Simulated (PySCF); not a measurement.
## Excited-state calculation of C₃H₉Ga

C₃H₉Ga (GaH2(iPr)), computed with TDDFT CAM-B3LYP/def2-SVPD, vertical, gas phase, core orbitals frozen in the response (PySCF 2.14.0).

The geometry comes from this level: PBE0-D3(BJ)/def2-SVP. It belongs to a series of runs on one base structure; here: one ligand: H to iPr.

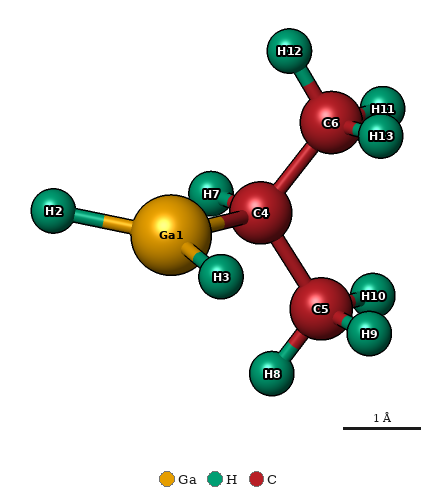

Fig. 1: The input geometry (ball-and-stick view, seen at a tilt; atoms are numbered from 1 in the order of the input). Sticks mark near contacts.

The input:
```
{"job": {"kind": "uv", "xc": "CAM-B3LYP", "basis": "def2-SVPD", "ip": false, "nstates": 15}, "charge": 0, "multiplicity": 1}
Ga     1.296876     1.355956    -0.035610
H      2.870444     1.414064     0.062668
H      0.481413     2.707850    -0.099658
C      0.287078    -0.358270    -0.045961
C     -0.665886    -0.432858    -1.237340
C     -0.464487    -0.512755     1.277106
H      1.024876    -1.175337    -0.126636
H     -0.137868    -0.396957    -2.204087
H     -1.392047     0.397655    -1.228860
H     -1.250410    -1.370670    -1.221927
H     -1.042622    -1.454572     1.297787
H      0.210001    -0.532496     2.149092
H     -1.186739     0.306290     1.435615
```

The first line tells a small driver script what to run in PySCF; the rest is the geometry in Å.

Hardware: 1 CPU thread, shared host.

Launch command:
```bash
OMP_NUM_THREADS=1 python <driver script> task.json out
```

Output:
```
coarse grid: 45208 points
cycle   1  E = -2044.2321321031  dE = -4.210e-01  |g| = 5.290e-01  |ddm| = 4.451e+00
cycle   2  E = -2044.2297368112  dE =  2.395e-03  |g| = 5.917e-01  |ddm| = 1.250e+00
cycle   3  E = -2044.2762690204  dE = -4.653e-02  |g| = 2.466e-02  |ddm| = 7.083e-01
cycle   4  E = -2044.2763981586  dE = -1.291e-04  |g| = 1.260e-02  |ddm| = 7.718e-02
cycle   5  E = -2044.2764380887  dE = -3.993e-05  |g| = 2.429e-03  |ddm| = 2.099e-02
cycle   6  E = -2044.2764397468  dE = -1.658e-06  |g| = 3.021e-04  |ddm| = 5.924e-03
final grid: 95264 points
cycle   7  E = -2044.2764409946  dE = -6.182e-08  |g| = 2.195e-04  |ddm| = 4.106e-03
cycle   8  E = -2044.2764409967  dE = -2.106e-09  |g| = 2.317e-04  |ddm| = 7.670e-04
cycle   9  E = -2044.2764410079  dE = -1.116e-08  |g| = 2.069e-05  |ddm| = 3.188e-04
cycle  10  E = -2044.2764410080  dE = -1.046e-10  |g| = 9.134e-06  |ddm| = 6.357e-05
```

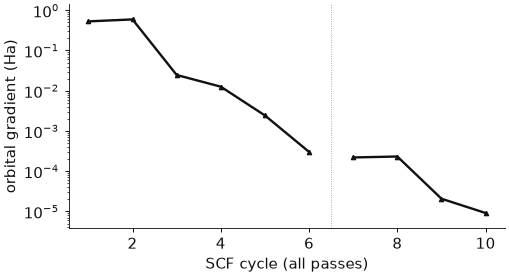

Fig. 2: Convergence of the self-consistent field: orbital gradient against the SCF cycle. The dotted line marks the change from a coarse to the final integration grid. The first 6 cycles use a coarse grid, the final grid takes over at cycle 7, and the field converges after 10 cycles in all.

```
converged SCF energy = -2044.2764410080

Static polarisability (au): isotropic 68.965, principal 61.868 65.172 79.856

Singlet excitations
state   eV       nm        f      main configurations
  1   4.4363    279.5   0.00023   H->L 0.98
  2   5.2840    234.6   0.00001   H-1->L 0.98
  3   6.7612    183.4   0.00072   H->L+1 0.82, H->L+2 0.14
  4   7.3024    169.8   0.00057   H-2->L 0.97
  5   7.4456    166.5   0.25304   H->L+2 0.50, H->L+3 0.37
  6   7.5210    164.9   0.00021   H-3->L 0.97
  7   7.7607    159.8   0.05270   H->L+3 0.57, H->L+2 0.26, H->L+1 0.09
  8   7.8605    157.7   0.10283   H->L+4 0.57, H-1->L+1 0.23, H->L+6 0.08
  9   7.9492    156.0   0.15595   H-1->L+1 0.65, H->L+4 0.20, H-1->L+2 0.09
 10   8.1269    152.6   0.02523   H-1->L+2 0.75, H-1->L+4 0.08
 11   8.1974    151.2   0.00413   H->L+5 0.89
 12   8.2934    149.5   0.13724   H->L+6 0.83, H->L+4 0.09
 13   8.4951    145.9   0.00208   H->L+7 0.88
 14   8.6798    142.8   0.05787   H->L+8 0.42, H-1->L+3 0.31
 15   8.8677    139.8   0.02263   H-4->L 0.57, H-2->L+1 0.12, H-6->L 0.10

Triplet excitations (Tamm-Dancoff, eV): 4.1053 4.7993 6.3315 6.7572
```

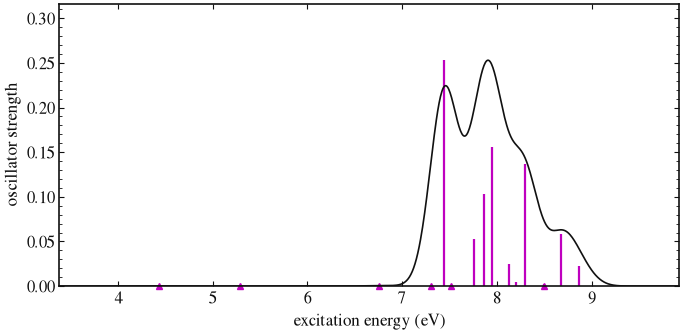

Fig. 3: Computed excitations as sticks (degenerate states added up, dark ones marked on the axis), with a Gaussian envelope of 0.35 eV full width at half maximum, scaled to the tallest. Of the 15 states the lowest lies at 4.44 eV (f = 0.000); the strongest line is at 7.45 eV, or 167 nm (f = 0.253).

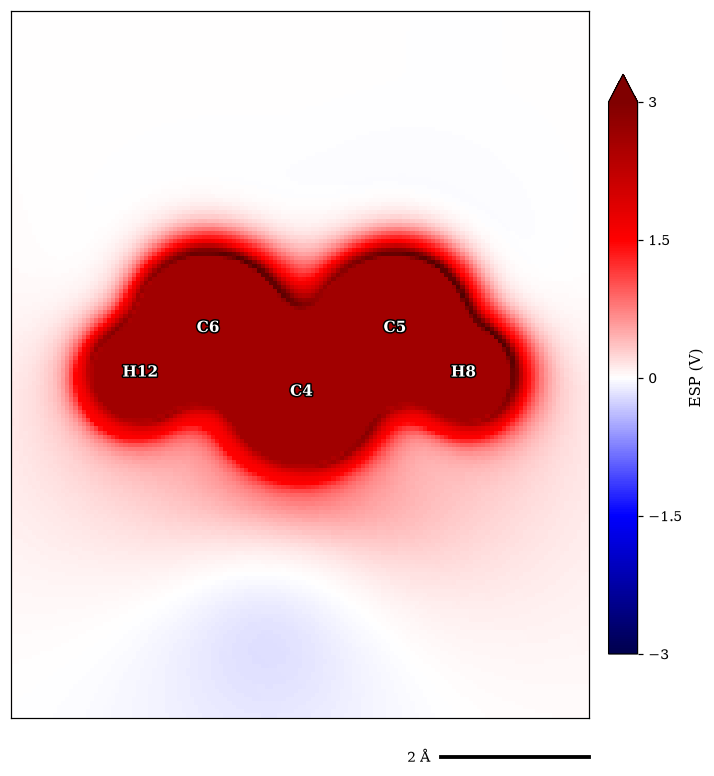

Fig. 4: Molecular electrostatic potential on the plane of atoms C4, C5 and H8. Atoms in the plane: C and H.

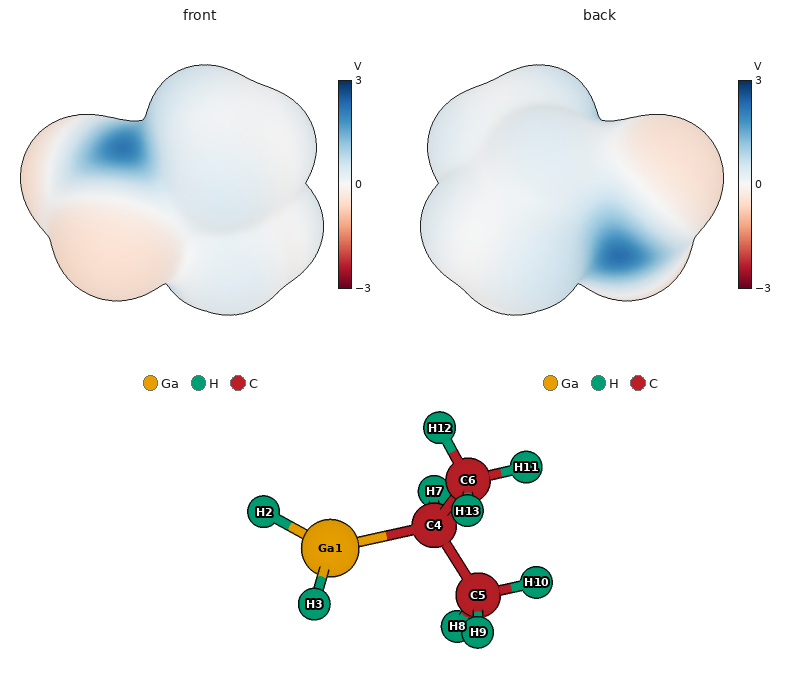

Fig. 5: The electrostatic potential painted on the density surface at 0.001 e/bohr³, seen at a tilt and from behind; red is negative and blue positive. The bare structure is drawn below in the same view. A positive charge is drawn to the negative regions and a negative charge to the positive ones. Its dipole moment is 0.79 D.

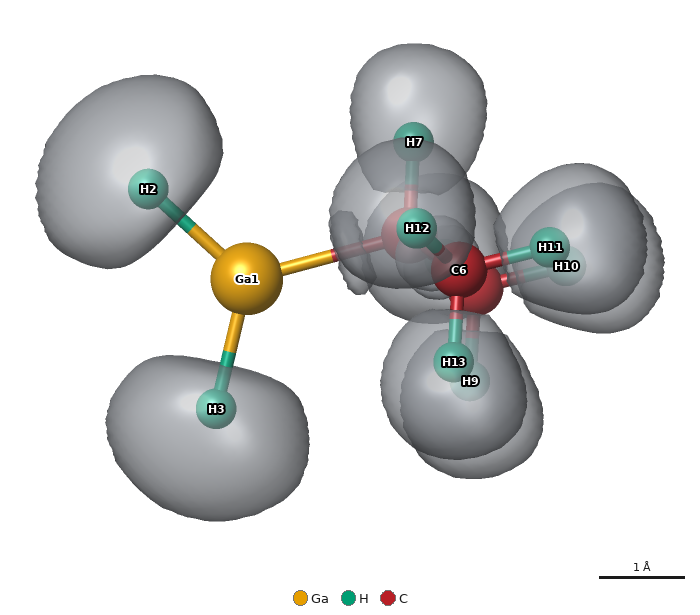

Fig. 6: Isosurface of the ELF at 0.8 (grey), seen from the side. Only the valence region is drawn (cores and ρ < 0.01 e/Å³ removed). Along the contacts the grid gives the following. C–Ga (1.99 Å): the ELF peaks at about 0.95 in the valence shell of C, 0.7 Å from its nucleus, and is about 0.65 at the midpoint.

Key numbers:

- outcome: converged
- total energy: −2044.276441 hartree
- HOMO: −8.51 eV
- LUMO: −0.56 eV
- dipole moment: 0.79 D
- mean polarisability: 68.97 a.u.
- lowest singlet excitation: 4.44 eV
- wall time: 35 s
- peak memory: 0.81 GiB

Spin–orbit coupling is left out, which matters for the heavy atoms.

Hardware used: one thread of Arm Neoverse V1. The machine was shared with other jobs.
